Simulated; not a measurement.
# Transmission over the surface Brillouin zone: Σ11(113) grain boundary in fcc Ag

Electrons pass Σ11(113) grain boundary in fcc Ag along the stacking direction (PBE). Each point is one wave vector in the plane, which is kept on the way through; one spin is counted, at the Fermi level. The mesh has 22 × 22 points.

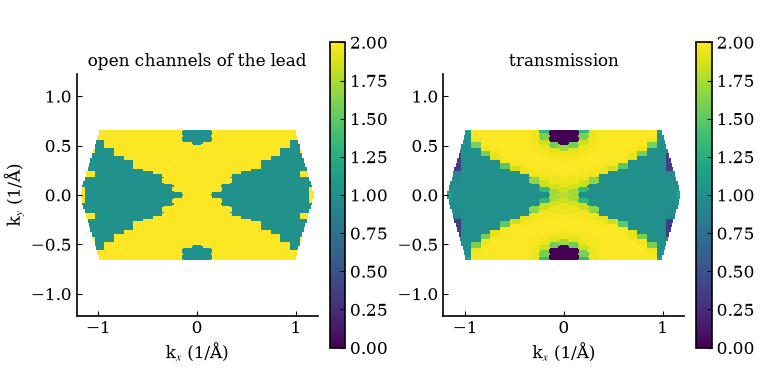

Averaged over the zone the lead offers 1.57 channels a cell and 1.5 pass, 93 %.

Values given without a source come from calculations.

Cost of the run (SCF and transmission, PBE, Ag, 34 atoms, k-mesh 9×9×1, cutoff 420 eV): 11 min of wall time on 8 threads of Arm Neoverse N1, shared host.
